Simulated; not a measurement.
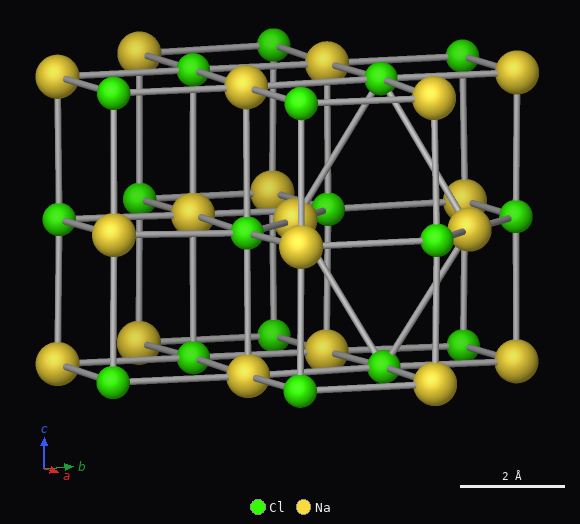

Starting structure of a defect cell of composition Cl32Na33 (cell charge −1). A ball-and-stick model of the atoms within 5.8 Å of the atom that moves most (axes of the cell of the calculation (origin shifted)), seen slightly off an axis.

These are results of DFT, PBEsol, PAW, plane waves, not measurements.

Settings: plane-wave cutoff 420 eV; k-point mesh 1 × 1 × 1; mesh shifted by (0.25, 0.25, 0.25); no spin polarisation; atoms relaxed in a fixed cell; force threshold 0.03 eV/Å; at most 80 steps.

```xyz
65
Lattice="11.2000 0.0000 0.0000 0.0000 11.2000 0.0000 0.0000 0.0000 11.2000" Properties=species:S:1:pos:R:3 pbc="T T T"
Cl    2.8257    0.0024   11.1875
Cl    2.7820    0.0220    5.6227
Cl    2.8109    5.5852   11.1680
Cl    2.7912    5.6052    5.5672
Cl    8.3873    0.0232    0.0134
Cl    8.3828   11.1900    5.5782
Cl    8.4080    5.6022    0.0046
Cl    8.4291    5.5963    5.6076
Cl   11.1824    2.7972   11.1947
Cl    0.0218    2.8036    5.5722
Cl    0.0093    8.3598   11.1966
Cl    0.0059    8.4136    5.6033
Cl    5.5670    2.8338    0.0362
Cl    5.6145    2.7854    5.5560
Cl    5.6096    8.4112    0.0283
Cl    5.5987    8.3772    5.6185
Cl    0.0469   11.1880    2.7698
Cl   11.1839   11.1669    8.4073
Cl    0.0220    5.5942    2.7926
Cl   11.1861    5.6009    8.4350
Cl    5.6072    0.0044    2.7809
Cl    5.6042    0.0163    8.3947
Cl    5.6461    5.6105    2.8309
Cl    5.5724    5.5831    8.4209
Cl    2.7892    2.8043    2.8143
Cl    2.8152    2.7916    8.4044
Cl    2.8156    8.4020    2.7888
Cl    2.7980    8.3933    8.4105
Cl    8.4246    2.7583    2.8093
Cl    8.3891    2.7921    8.3866
Cl    8.4202    8.4262    2.8221
Cl    8.4398    8.3943    8.4065
Na    0.0028   11.1772    0.0122
Na    0.0003   11.1628    5.5810
Na    0.0088    5.5881   11.1953
Na   11.1789    5.5758    5.5747
Na    5.6107   11.1876    0.0026
Na    5.6168    0.0195    5.6438
Na    5.5835    5.6136    0.0112
Na    4.2964    4.3166    5.5881
Na    2.7712    2.7968    0.0140
Na    2.8080    2.7896    5.5937
Na    2.8088    8.4005    0.0229
Na    2.7833    8.4522    5.5951
Na    8.3603    2.8319    0.0207
Na    8.3992    2.7879    5.6056
Na    8.3651    8.3877    0.0132
Na    8.3947    8.4228    5.6677
Na    2.8417   11.1646    2.8254
Na    2.8178   11.1714    8.4009
Na    2.7942    5.5688    2.8087
Na    2.7905    5.5822    8.4010
Na    8.3933    0.0128    2.8146
Na    8.4091   11.1800    8.3829
Na    8.3776    5.5791    2.8103
Na    8.3808    5.5549    8.3637
Na   11.1797    2.8045    2.7808
Na   11.1995    2.8061    8.4006
Na    0.0217    8.4199    2.7844
Na   11.1712    8.3816    8.3593
Na    5.6218    2.8028    2.7792
Na    5.6228    2.7619    8.3889
Na    5.5703    8.3978    2.8029
Na    5.6473    8.3818    8.4210
Na    6.9202    6.8831    5.5855
```

**Where does the relaxation end?**

The largest move is that of Na40, 1.47 Å along [3 3 1]. By element the largest moves are Na 1.47 Å, Cl 0.18 Å. The cell stays as it was. Among the contacts that change: Na40–Na42 2.132 → 3.662 Å, Cl24–Na65 3.398 → 4.737 Å, Cl8–Na40 4.326 → 3.120 Å, Cl16–Na40 4.264 → 3.120 Å. New bonds form, among them: Cl16–Na40 (4.26 → 3.12 Å), Cl8–Na40 (4.33 → 3.12 Å). Among the angles between lasting bonds that change: Cl4–Na40–Cl14 171.2° → 99.6°, Cl8–Na65–Cl16 171.8° → 109.2°, Na40–Cl14–Na46 130.6° → 93.8°. The energy falls by 6.237 eV per cell of the calculation in 13 geometry steps. The largest force component goes from 4.8 to 0.0079 eV/Å.

Step by step:

| step | E − E(0), meV/atom | largest force component, eV/Å |
| --- | --- | --- |
| 0 | 0.00 | 4.8357 |
| 1 | -52.88 | 1.8706 |
| 2 | -77.68 | 1.1093 |
| 3 | -87.14 | 0.4288 |
| 4 | -89.43 | 0.1256 |
| 5 | -90.49 | 0.1725 |
| 6 | -91.87 | 0.2516 |
| 7 | -93.38 | 0.1518 |
| 8 | -94.25 | 0.0752 |
| 9 | -94.87 | 0.0631 |
| 10 | -95.48 | 0.0528 |
| 11 | -95.78 | 0.0963 |
| 12 | -95.95 | 0.0067 |
| 13 | -95.95 | 0.0079 |

The end point in the same view:

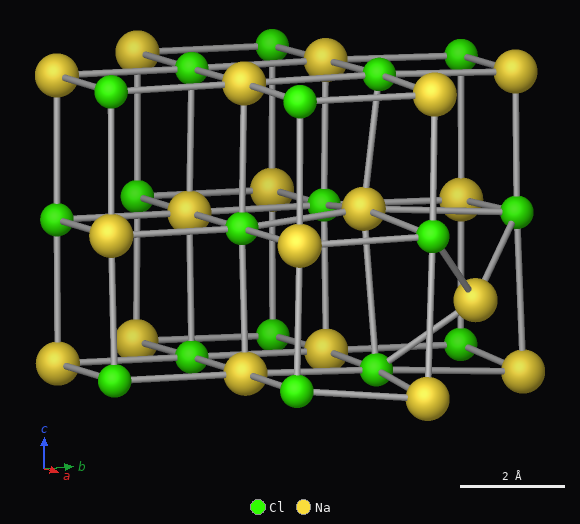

Limits of the set-up: the cell is charged, on a uniform background, and energies carry no finite-size correction.

Cost: the PBEsol relaxation behind this (65 atoms in its input) needed 16 s of wall time on one NVIDIA GB300 GPU, with 8 threads of Arm Neoverse V2. The command was `dft run in.yaml --threads 8 --pin off --max-ram 118750MiB --runs-dir r --events-out ev --progress --plain --backend cuda --devices 0,`. The host was shared with other jobs. The program was a development build.
